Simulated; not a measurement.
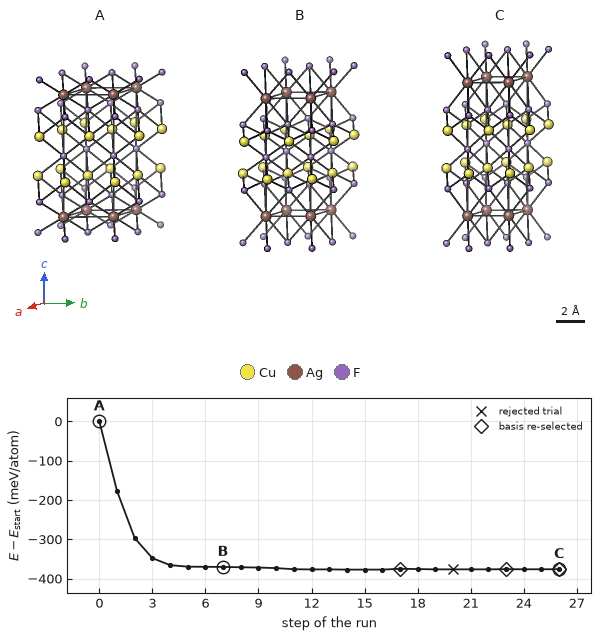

Frames of a relaxation of a crystal of Cu2AgF3 (built on the K2NaCl3-164 type type), marked on the history of the run. A ball-and-stick model of the cell of the calculation, seen from a free direction.

Theory: DFT, PBEsol, plane waves, PAW. Set-up: plane-wave cutoff 420 eV; k-point mesh 9 × 9 × 4; occupations fermi dirac; smearing width 0.03 eV; no spin polarisation; cell and atoms relaxed; force threshold 0.01 eV/Å; at most 120 steps.

Describe the path.

Answer. After 22 accepted moves (26 points after the start) the energy has fallen by 376 meV per atom. Largest force component: 0.98 eV/Å at the start, 0.0069 eV/Å at the end. The pressure goes from −10.51 to −0.04 GPa. The line search rejected the trial step at point 20 of the run. The SCF was repeated 3 times at an unchanged geometry on a basis and grid sized afresh for the cell, which shifted the energy by 2.1 meV per atom at most. The largest moves relative to the cell, 0.73 Å, are those of F atoms. Largest moves by element: F 0.73 Å, Cu 0.23 Å. Ag stays in place. Cell: a = b 3.572 → 2.939 Å (−17.7 %), c 8.835 → 9.633 Å (+9.0 %). Volume −26.2 %. Near-neighbour distances that change, for instance: Cu–F 2.594 → 2.090 Å, Cu–F 2.599 → 2.259 Å, Ag–F 2.419 → 2.703 Å. The space group stays P-3m1 (No. 164). From step 0 to 7: F atoms move most (0.82 Å), volume −22.6 %, energy −370 meV per atom. From step 7 to 26: F atoms move most (0.20 Å), volume −4.7 %, energy −5.7 meV per atom.

| step | E − E(0), meV/atom | largest force component, eV/Å | pressure, GPa | volume, Å³/atom | note |
| --- | --- | --- | --- | --- | --- |
| 0 | 0.00 | 0.9832 | -10.51 | 16.275 |  |
| 1 | -176.87 | 1.1019 | -7.38 | 14.266 |  |
| 2 | -296.79 | 0.9368 | -2.25 | 12.738 |  |
| 3 | -347.64 | 0.5150 | 1.42 | 12.083 |  |
| 4 | -365.47 | 0.2116 | -0.23 | 12.337 |  |
| 5 | -369.39 | 0.0538 | 1.37 | 12.273 |  |
| 6 | -369.75 | 0.0091 | 0.07 | 12.456 |  |
| 7 | -370.10 | 0.0322 | -0.36 | 12.602 |  |
| 8 | -370.92 | 0.0454 | -0.52 | 12.717 |  |
| 9 | -371.57 | 0.0431 | -0.65 | 12.732 |  |
| 10 | -373.07 | 0.0335 | -0.56 | 12.616 |  |
| 11 | -375.84 | 0.0998 | 0.17 | 12.039 |  |
| 12 | -376.43 | 0.0755 | 0.48 | 12.210 |  |
| 13 | -376.28 | 0.0732 | -0.69 | 12.267 |  |
| 14 | -376.90 | 0.0126 | 0.07 | 12.176 |  |
| 15 | -376.85 | 0.0136 | -0.04 | 12.189 |  |
| 16 | -376.87 | 0.0004 | 0.00 | 12.184 |  |
| 17 | -374.73 | 0.0016 | -0.29 | 12.184 | same geometry, new basis |
| 18 | -375.47 | 0.0057 | -0.16 | 12.119 |  |
| 19 | -376.24 | 0.0073 | -0.05 | 12.020 |  |
| 20 | -376.23 | 0.0273 | 0.33 | 12.013 | rejected |
| 21 | -376.20 | 0.0018 | -0.02 | 12.035 |  |
| 22 | -376.19 | 0.0006 | 0.01 | 12.036 |  |
| 23 | -375.80 | 0.0008 | -0.05 | 12.036 | same geometry, new basis |
| 24 | -376.05 | 0.0046 | 0.09 | 11.989 |  |
| 25 | -375.97 | 0.0068 | -0.03 | 12.009 |  |
| 26 | -375.85 | 0.0069 | -0.04 | 12.009 | same geometry, new basis |

A run of the PBEsol relaxation behind this (6 atoms in its input) took 95 s of wall time on 2 threads of AMD EPYC 7R13 (Zen 3), with a peak memory of 0.64 GiB. Command: `dft run input.yaml --threads 2 --pin off --max-ram 29491MiB --backend cpu --events-out ev --progress --plain --runs-dir out`. The host was shared with other jobs. The program was a development build.
